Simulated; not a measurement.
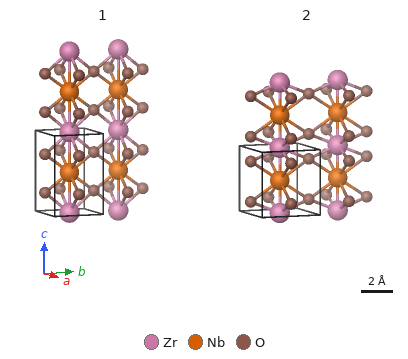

Two geometries of a crystal of ZrNbO₄ (a generated structure, set up in P4/mmm) (coarse preliminary run), drawn at one scale. One is the start of a relaxation, the other its converged end. A ball-and-stick model of the cell of the calculation, repeated 1 × 2 × 2 with one cell outlined, seen slightly off an axis.

All numbers below come from DFT PBE, scalar-relativistic, plane waves, PAW. (plane-wave cutoff 420 eV; k-point mesh 4 × 4 × 4; occupations gaussian; smearing width 0.1 eV; no spin polarisation; cell and atoms relaxed; force threshold 0.04 eV/Å; at most 70 steps)

**Which geometry has the lower energy?**

Structure 1 is the relaxed one. The largest moves relative to the cell, 0.38 Å, are those of O atoms. Zr and Nb stay in place. Cell: a = b 4.138 → 3.489 Å (−15.7 %), c 4.367 → 5.395 Å (+23.5 %). Volume −12.2 %. Among the contacts that change: O–O 1.661 → 2.822 Å, Zr–Zr 4.138 → 3.489 Å, Nb–Zr 2.184 → 2.697 Å, Nb–O 2.472 → 2.168 Å. Bond angles that change, for instance: Zr–O–Zr 136.2° → 102.1°, Zr–O–Nb 55.1° → 75.4°, Zr–O–Nb 168.7° → 177.4°. The space group stays P4/mmm (No. 123). The energy falls by 13.679 eV per cell of the calculation in 10 accepted moves (12 points after the start). Largest force component: 5.3 eV/Å at the start, 0.00089 eV/Å at the end. The pressure goes from 29.26 to 0.05 GPa. The SCF was repeated twice at an unchanged geometry on a basis and grid sized afresh for the cell, which shifted the energy by 0.232 eV per cell of the calculation at most. Cost: 74 s on 1 thread of Intel(R) Xeon(R) Processor @ 2.50GHz (Skylake/Cascade Lake), on a shared host, peak memory 0.41 GiB.

Limits of the set-up: the k-point mesh is coarse for a cell with partly filled bands; an odd number of electrons was run without spin polarisation, which fails if the electron would localise.
